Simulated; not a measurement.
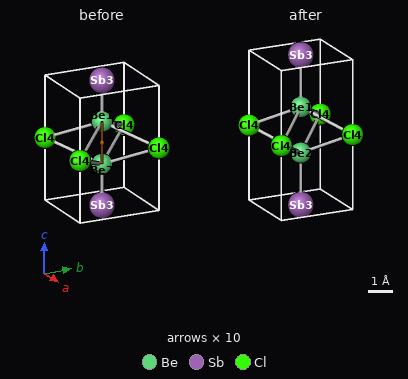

The structure of crystalline Be$_{2}$SbCl (a generated structure, set up in Cmmm) (coarse preliminary run) before (left) and after (right) a relaxation, at one scale. The orange arrows give the displacements (the part carried along by the change of the cell is left out), 10 times their true length.

A ball-and-stick model of the cell of the calculation, seen slightly off an axis.

Level of theory: DFT PBE, scalar-relativistic, plane waves, PAW. Set-up: plane-wave cutoff 420 eV; k-point mesh 4 × 4 × 4; occupations gaussian; smearing width 0.1 eV; no spin polarisation; cell and atoms relaxed; force threshold 0.04 eV/Å; at most 70 steps.

**Describe what moved and what it gained.**

Over 8 accepted moves (10 points after the start) the energy falls by 1018 meV per atom. The largest force component goes from 7.6 to 0.00019 eV/Å. Pressure: 21.01 GPa at the start and −0.01 GPa at the end. The SCF was repeated twice at an unchanged geometry on a basis and grid sized afresh for the cell, which shifted the energy by 2.9 meV per atom at most. The largest moves relative to the cell, 0.11 Å, are those of Be1 and Be2. Be2 goes along +c. Cl and Sb stay in place. The volume changes by −4.2 %, with a = b 3.917 → 3.495 Å (−10.8 %), c 5.546 → 6.650 Å (+19.9 %), γ 98.2° → 96.3°. Among the contacts that change: Be1–Sb3 1.833 → 2.311 Å, Be1–Cl4 3.106 → 2.793 Å, Be1–Cl4 (another image) 2.732 → 2.542 Å, Be1–Be2 1.879 → 2.027 Å. The space group stays Cmmm (No. 65).

Limits of the set-up: the k-point mesh may be coarse for a cell with partly filled bands.

The PBE cell relaxation behind this (4 atoms in its input) took 26 s of wall time on one thread of Arm Neoverse V1, with a peak memory of 0.35 GiB. The command was `dft run input.yaml --threads 1 --pin off --max-ram 2048MiB --backend cpu --events-out ev --progress --plain --runs-dir out`. The host was shared with other jobs. The program was a development build.
